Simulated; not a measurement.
# C$_{2}$H$_{4}$BCl: what the fields show

Input file:

```
crystal:
  periodic: [false, false, false]
  atoms:
    - { symbol: B, position_ang: [-0.61432, 1.09138, -1.12962] }
    - { symbol: C, position_ang: [0.14857, 0.08024, -0.56599] }
    - { symbol: C, position_ang: [0.3087, -0.37556, 0.84201] }
    - { symbol: Cl, position_ang: [-0.60029, -1.91885, 1.13008] }
    - { symbol: H, position_ang: [-1.20334, 1.92374, -1.65138] }
    - { symbol: H, position_ang: [0.71252, -0.53659, -1.26411] }
    - { symbol: H, position_ang: [-1.04032, 1.01587, -0.04255] }
    - { symbol: H, position_ang: [1.34566, -0.60593, 1.08596] }
basis:
  gaussian: { orbitals: "6-31G*" }
hamiltonian:
  xc: r2scan
  dispersion: d4
relax:
  f_tol: 0.02
  max_steps: 50
output:
  orbitals: {}
```

Run with:

```sh
dft run input.yaml --threads 2 --pin off --max-ram 3072MiB --backend cpu --events-out ev --progress --plain --runs-dir out
```

The fields are those of the relaxed geometry.

All numbers below come from an electronic-structure code, RKS r2SCAN-D4/6-31G*.

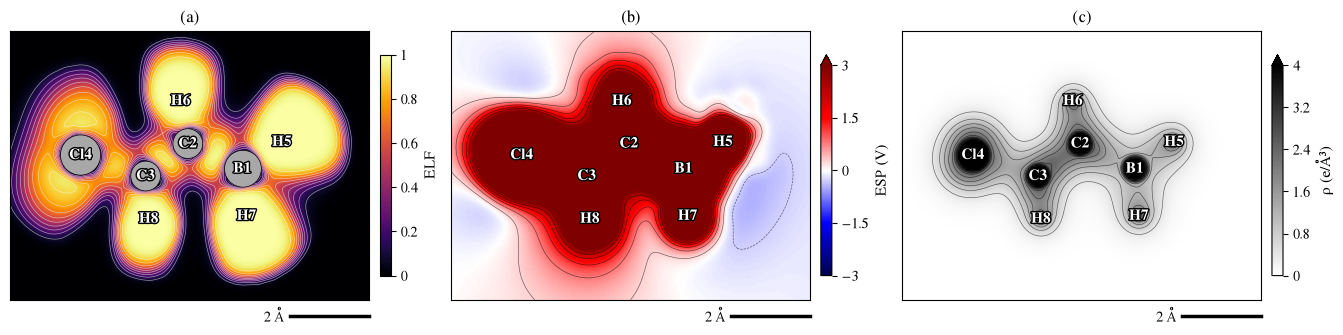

Figure 1. (a) ELF; (b) electrostatic potential; (c) electron density on the molecular plane. Grey discs cover the atomic cores in the ELF map.

Q: Interpret the plot.

A: The section cuts through B, C, Cl and H sites.
C–C (1.35 Å): ρ is about 2.3 e/Å³ halfway; the ELF peaks at about 0.95 between the atoms, as expected for a covalent bond.
C–B (1.53 Å): the density is about 1.5 e/Å³ at the midpoint; the ELF peaks at about 1 between the atoms; a covalent bond.
C–Cl (1.73 Å): the density is about 1.4 e/Å³ at the midpoint; the ELF peaks at about 0.90 between the atoms; localised, covalent bonding.
C–H (1.09 Å): the density is about 2.1 e/Å³ at the midpoint; the ELF climbs to about 1 towards the hydrogen, as it does in any bond to H: a covalent bond by its length.
B–H (1.20 Å): the density is about 1.2 e/Å³ at the midpoint; the ELF climbs to about 1 towards the hydrogen (an ordinary covalent bond to hydrogen).
The ELF also peaks beside Cl4, away from the bonds: lone-pair regions.
In this plane, outside the dense part of the molecule, the potential is most negative (−0.5 V) near H5.

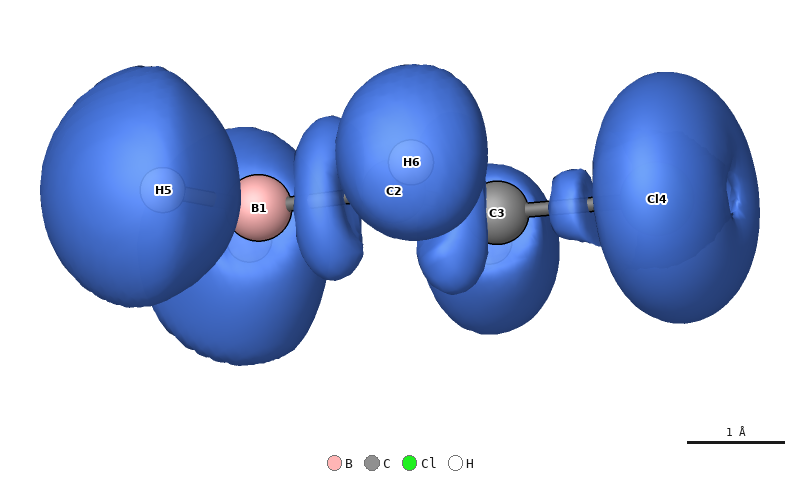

Figure 2. Isosurface of the ELF at 0.8 (blue), seen from one side. Core shells and regions of very low density are left out.

Q: Identify the bonds, lone pairs and shells in this picture.

A: The ELF exceeds this value in one region between bonded B–C atoms (shared pairs), one region between bonded C–C atoms (shared pairs), one region between bonded C–Cl atoms (shared pairs), four regions around hydrogen nuclei and one ring or bowl of non-bonding electrons around Cl.

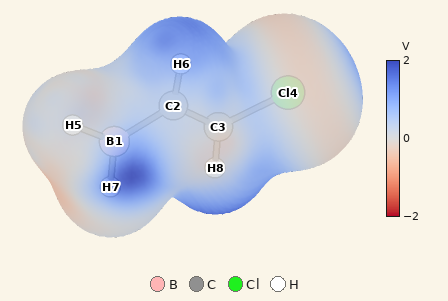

Figure 3. The molecular electrostatic potential painted on the density surface at 0.004 e/bohr³, seen at a tilt; red is negative and blue positive.

Q: Describe the electrostatic potential map.

A: The most negative region (about −0.4 V, or −9 kcal/mol for a unit charge) lies over H7, the most positive (about +1.9 V, or +44 kcal/mol for a unit charge) over B1 and H8. Cl4 shows a σ-hole: about +1.0 V, or +23 kcal/mol for a unit charge at the tip opposite its bond, against about −0.1 V on its flanks.

Run time: the r2SCAN-D4/6-31G* relaxation behind this (8 atoms in its input) needed 32 s of wall time on 2 threads of Arm Neoverse V2, with a peak memory of 0.16 GiB. The host was shared, so the time is rough. The program was a development build.
